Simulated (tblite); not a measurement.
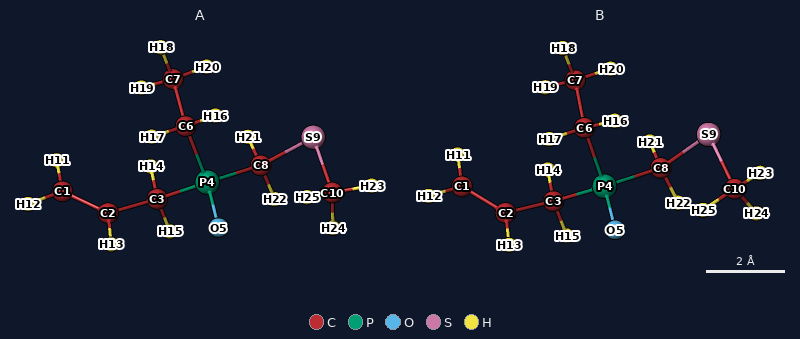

Two geometries of C₇H₁₅OPS, drawn at one scale. One is the start of a relaxation, the other its converged end. A ball-and-stick model, seen at a tilt.

All numbers below come from GFN2-xTB geometry optimisation, gas phase (tblite). 

Question: Which one is relaxed?

Answer: Structure B is the relaxed one. The largest move after the best rigid fit is that of H24, 0.72 Å. Largest moves by element: H 0.72 Å, C 0.16 Å, S 0.15 Å, P 0.13 Å, O 0.11 Å. Near-neighbour distances that change, for instance: P4–C8 1.778 → 1.851 Å, P4–O5 1.523 → 1.470 Å, C3–P4 1.797 → 1.850 Å, P4–C6 1.791 → 1.833 Å. Among the angles between lasting bonds that change: C2–C3–P4 111.3° → 106.7°, P4–C6–H17 108.6° → 104.9°, H23–C10–H25 107.0° → 110.5°. Among other motions, groups turn about S9–C10 by about 25°. The energy falls by 0.318 eV in 84 geometry steps.

The GFN2-xTB geometry optimisation behind this (25 atoms in its input) took 1.6 s on one thread of Arm Neoverse N1, with a peak memory of 0.18 GiB. The host was shared with other jobs, which can slow a run.
